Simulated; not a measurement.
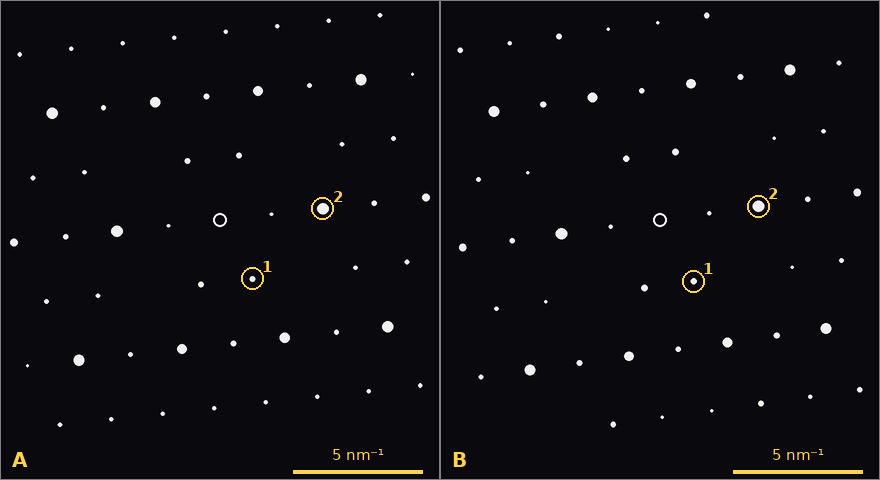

Kinematic electron diffraction patterns (300 kV, B = 0.5 Å², same scale) along [011] of the run's own cell, for the start and the end of one relaxation of SiSe3 with DFT r2SCAN, scalar-relativistic, plane waves, PAW. k mesh 6×6×8. The start is a generated model structure, and the relaxation ends in the nearest stationary point of its symmetry, not necessarily the ground state. Spot 1 is -1 1 -1 and spot 2 is -2 0 0 in both.

Start structure:

```
CELL_PARAMETERS angstrom
5.95987 0.00000 0.00000
-2.97994 5.16140 0.00000
0.00000 0.00000 5.24007
ATOMIC_POSITIONS crystal
Si 0.33333 0.66667 0.25000
Si 0.66667 0.33333 0.75000
Se 0.82176 0.64353 0.25000
Se 0.17824 0.82176 0.75000
Se 0.35647 0.17824 0.25000
Se 0.17824 0.35647 0.75000
Se 0.82176 0.17824 0.25000
Se 0.64353 0.82176 0.75000
```

Question: Which pattern belongs to the start structure, and which to the relaxed one?

Answer: B is the start: its cell gives d(1) = 3.677 Å, d(2) = 2.581 Å and an angle of 69.1°. A is the relaxed structure, with d(1) = 3.819 Å (+3.9 %), d(2) = 2.481 Å (-3.9 %) and 67.4°.

Question: What did the relaxation do to the structure and the energy?

Answer: The volume changed by +5.5 % to 21.26 Å³ an atom; with the mean shift removed, the atoms moved by up to 0.07 Å relative to the cell; the space group stayed P6_3/mmc (No. 194); the free energy fell by 11 meV an atom. Relaxed cell: a = 5.729 Å, b = 5.729 Å, c = 5.982 Å, α = 90.00°, β = 90.00°, γ = 120.00°.

Run time: the r2SCAN cell relaxation behind this (8 atoms in its input) took 3.9 min of wall time on one thread of Intel Xeon 6975P-C (Granite Rapids), with a peak memory of 1 GiB. Command: `dft run input.yaml --threads 1 --pin off --max-ram 2560MiB --backend cpu --events-out ev --progress --plain --runs-dir out`. The host was shared, so the time is rough. The program was a development build.
